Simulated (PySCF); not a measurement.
**Run report: B₂O₂, NMR shielding calculation**

- system: B₂O₂ (Diboron dioxide), SMILES O=BB=O
- method: GIAO PBE0/pcSseg-1 NMR shielding, non-relativistic, gas phase (PySCF 2.14.0)

The geometry comes from this level: GFN2-xTB.

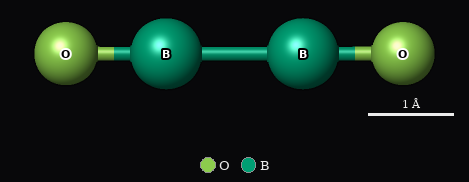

Fig. 1: The structure (ball-and-stick view, seen on its broad side). Bond lengths as drawn: B–B 1.62 Å and B–O 1.19 Å.

Summary:

| quantity | value |
| --- | --- |
| outcome | converged |
| total energy | −199.988535 hartree |
| HOMO | −11.07 eV |
| LUMO | −2.32 eV |
| dipole moment | 0.01 D |
| isotropic shielding, O | −12.7 ppm |
| isotropic shielding, B | 89.3 ppm |
| hardware | 1 CPU thread, shared host |
| wall time | 1.8 s |
| peak memory | 0.29 GiB |

Input:
```
{"job": {"xc": "PBE0", "basis": "pcSseg-1", "kind": "nmr", "pop": true}, "charge": 0, "multiplicity": 1}
O      1.996481     0.559417    -0.034864
B      0.810525     0.493014    -0.017920
B     -0.805482     0.400611     0.005816
O     -1.991289     0.331721     0.024114
```

The first line tells a small driver script what to run in PySCF; the rest is the geometry in Å.

Command:
```bash
OMP_NUM_THREADS=1 python <driver script> task.json out
```

The program's output:
```
coarse grid: 4344 points
cycle   1  E = -199.6830068862  dE =  6.040e-01  |g| = 1.127e+00  |ddm| = 2.052e+00
cycle   2  E = -198.0909553570  dE =  1.592e+00  |g| = 2.955e+00  |ddm| = 3.052e+00
cycle   3  E = -199.9440635994  dE = -1.853e+00  |g| = 7.164e-02  |ddm| = 2.484e+00
cycle   4  E = -199.9452659012  dE = -1.202e-03  |g| = 4.143e-02  |ddm| = 9.592e-02
cycle   5  E = -199.9456793786  dE = -4.135e-04  |g| = 8.609e-03  |ddm| = 2.799e-02
cycle   6  E = -199.9456931543  dE = -1.378e-05  |g| = 1.765e-03  |ddm| = 5.198e-03
cycle   7  E = -199.9456937413  dE = -5.870e-07  |g| = 2.358e-04  |ddm| = 1.425e-03
final grid: 44832 points
cycle   8  E = -199.9884824422  dE =  1.608e-05  |g| = 1.679e-02  |ddm| = 1.576e-02
cycle   9  E = -199.9882408356  dE =  2.416e-04  |g| = 3.935e-02  |ddm| = 2.997e-02
cycle  10  E = -199.9885348463  dE = -2.940e-04  |g| = 3.359e-04  |ddm| = 2.233e-02
cycle  11  E = -199.9885348747  dE = -2.836e-08  |g| = 1.335e-04  |ddm| = 2.957e-04
cycle  12  E = -199.9885348778  dE = -3.080e-09  |g| = 7.279e-05  |ddm| = 1.099e-04
cycle  13  E = -199.9885348787  dE = -9.679e-10  |g| = 1.466e-05  |ddm| = 4.506e-05
```

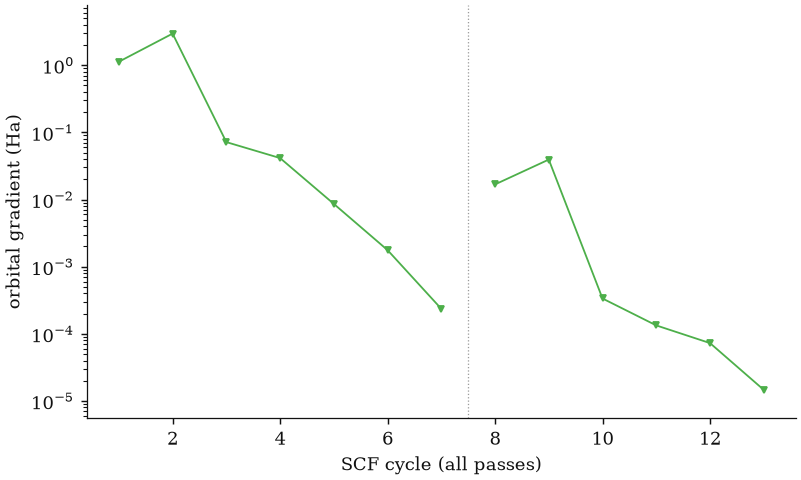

Fig. 2: Convergence of the self-consistent field: orbital gradient against the SCF cycle. The dotted line marks the change from a coarse to the final integration grid. The first 7 cycles use a coarse grid, the final grid takes over at cycle 8, and the field converges after 13 cycles in all.

```
converged SCF energy = -199.9885348787

GIAO shielding tensors (ppm)
atom      isotropic    diamagn.    paramagn.     s11        s22        s33       span
  0 O      -12.720     394.474    -407.194   -224.481   -224.481    410.801    635.283
  1 B       89.316     205.565    -116.249     23.511     23.511    220.927    197.416
  2 B       89.315     205.564    -116.250     23.509     23.509    220.926    197.418
  3 O      -12.731     394.474    -407.205   -224.497   -224.496    410.801    635.298
```

Hardware used: one thread of Arm Neoverse V2. The machine was shared with other jobs.
